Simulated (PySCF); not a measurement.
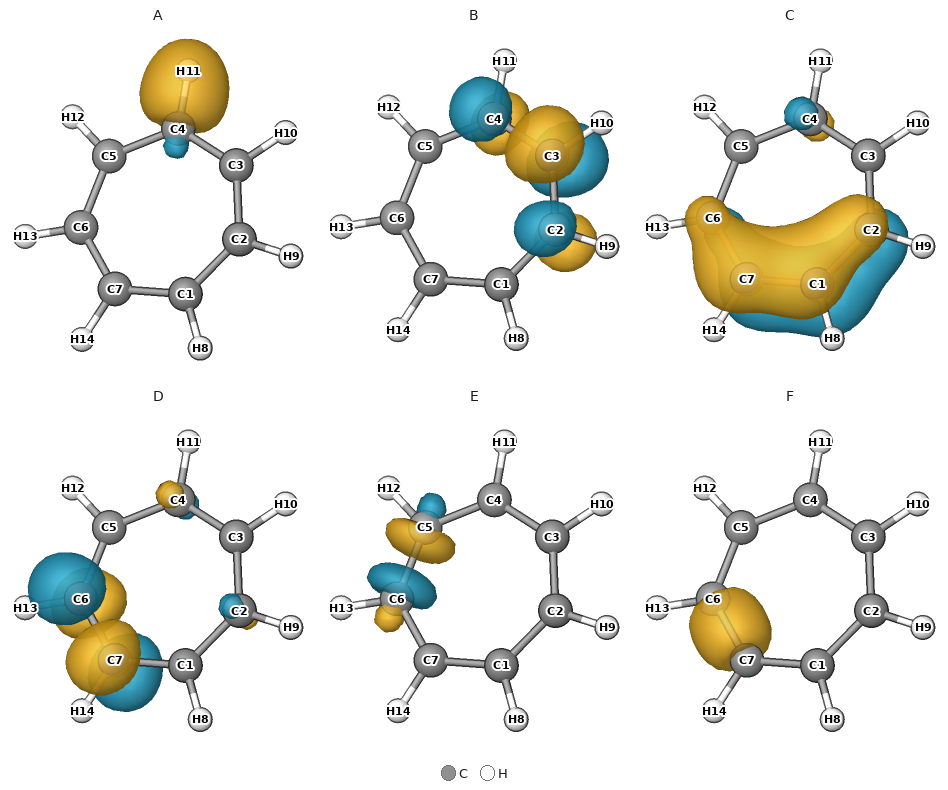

Figure 1: C$_{7}$H$_{7}$, charge +1, SMILES `[cH+]1cccccc1`. Intrinsic bond orbitals (IBO), occupied and valence-virtual; each surface holds about 70 % of the orbital's density. Energies are diagonal elements of the Fock matrix.

Computed with PySCF, ωB97X/6-311G**, geometry: GFN2-xTB. No frequency check shows the geometry to be a minimum.

Coordinates in Å:

```
C1       1.3572    0.8530    0.0000
C2       0.1792    1.5930    0.0000
C3      -1.1337    1.1333    0.0000
C4      -1.5929   -0.1797    0.0000
C5      -0.8527   -1.3574    0.0000
C6       0.5296   -1.5130    0.0000
C7       1.5131   -0.5292    0.0000
H8       2.2749    1.4299    0.0000
H9       0.3005    2.6701    0.0000
H10     -1.9002    1.8997    0.0000
H11     -2.6700   -0.3012    0.0000
H12     -1.4292   -2.2753    0.0000
H13      0.8878   -2.5360    0.0000
H14      2.5363   -0.8871    0.0000
```

> Identify each orbital.

By panel:
- A: σ bond C4–H11 (C4 60 %, H11 39 %; −21.9 eV)
- B: delocalised π* orbital mainly over C3, C4 and C2 (C3 57 %, C4 20 %, C2 18 %; −1.4 eV)
- C: delocalised π orbital mainly over C1, C7, C2 and C6 (C1 40 %, C7 34 %, C2 14 %; −16.9 eV)
- D: delocalised π* orbital mainly over C7, C6 and C4 (C7 45 %, C6 41 %, C4 6 %; −2.3 eV)
- E: σ* orbital C6–C5 (C6 50 %, C5 50 %; 12.2 eV)
- F: σ bond C7–C6 (C7 50 %, C6 50 %; −25.7 eV)

> How do all the valence pairs divide up?

17 pairs: 14 σ bonds and 3 delocalised π orbitals.

The PySCF run took 29 s on 1 thread of Arm Neoverse V2, with other jobs on the host, peak memory 0.7 GiB.
